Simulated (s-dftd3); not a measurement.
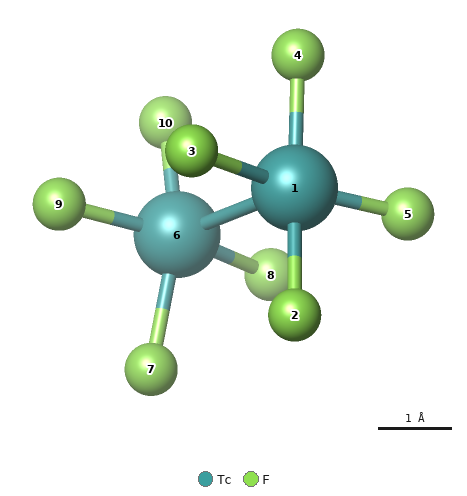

*The structure as given in the input (ball-and-stick view, seen at a tilt; atoms are numbered from 1 in the order of the input). Sticks mark near contacts.*

Bond lengths as drawn: F–Tc 1.78 to 2.00 Å and Tc–Tc 2.45 Å.

**Tc₂F₈ (charge −2): dispersion calculation**

- system: Tc₂F₈, charge −2
- method: D3 (pw6b95) (s-dftd3 1.4.0)

The atoms were displaced at random from an optimised geometry.

The input (geo.gen):
```
10 C
Tc F
   1  1      1.256299      0.042862     -0.275159
   2  2      1.072463     -1.022079     -1.955606
   3  2      1.481760     -1.723336      0.628601
   4  2      1.828949      0.794487      1.369412
   5  2      1.534501      1.542031     -1.200485
   6  1     -1.136507      0.124671      0.225430
   7  2     -1.907161     -0.835958     -1.296677
   8  2     -1.444821      1.790327     -0.656480
   9  2     -1.383414     -1.451220      1.223603
  10  2     -1.120425      1.017571      1.795265
```

Run on 1 thread of Intel Xeon (Sapphire Rapids), 192 GiB of memory available, shared host.

Launch command:
```bash
s-dftd3 geo.gen --zero pw6b95 --atm --property --json
```

The program's output:
```
-----------------------------------
 s i m p l e   D F T - D 3  v1.4.0
-----------------------------------

Zero (Chai-Head-Gordon) damping: pw6b95-D3(0)-ATM
--------------------
  s6         1.0000
  s8         0.8620
  s9         1.0000
 rs6         1.5320
 rs8         1.0000
 alp        14.0000
--------------------

Atomic radii (in Angstrom):
-------------------------------------------
   Z          R(cov)     R(vdw)      r4/r2
-------------------------------------------
  43 Tc       1.5333     1.7845     3.1831
   9 F        0.8533     1.1498     1.2638
-------------------------------------------

Atomic reference systems (in atomic units):
----------------------------------------------------------------------------
   Z        #      CN    C6(AA)   #      CN    C6(AA)   #      CN    C6(AA)
----------------------------------------------------------------------------
  43 Tc     1  0.0000 1067.0169   2  1.6682  649.7143   3  9.5402  265.8654
   9 F      1  0.0000    9.6916   2  0.9982    7.1341
----------------------------------------------------------------------------

Dispersion properties (in atomic units):
--------------------------------------------------------
     #    Z                CN       C6(AA)       C8(AA)
--------------------------------------------------------
     1   43 Tc         4.9209     649.7143   70524.4857
     2    9 F          0.9754       7.1839     122.9263
     3    9 F          0.9807       7.1819     122.8916
     4    9 F          1.0060       7.1733     122.7439
     5    9 F          1.0125       7.1713     122.7107
     6   43 Tc         4.9673     649.7143   70524.4857
     7    9 F          0.9852       7.1802     122.8630
     8    9 F          1.0044       7.1738     122.7524
     9    9 F          1.0055       7.1734     122.7467
    10    9 F          1.0168       7.1701     122.6896
--------------------------------------------------------

Dispersion energy:      -6.7060221062623E-03 Eh

[Info] Writing Dispersion energy to '.EDISP'
[Info] JSON dump of results written to 'dftd3.json'
```

Key numbers:

| quantity | value |
| --- | --- |
| outcome | converged |
| dispersion energy | −0.006706 hartree |
| peak memory | 0.07 GiB |

Time and hardware: the s-dftd3 run behind this (10 atoms in its input) took 0.02 s (wall time) on one thread of Intel Xeon Platinum 8488C (Sapphire Rapids). The machine was shared, so the time is rough.
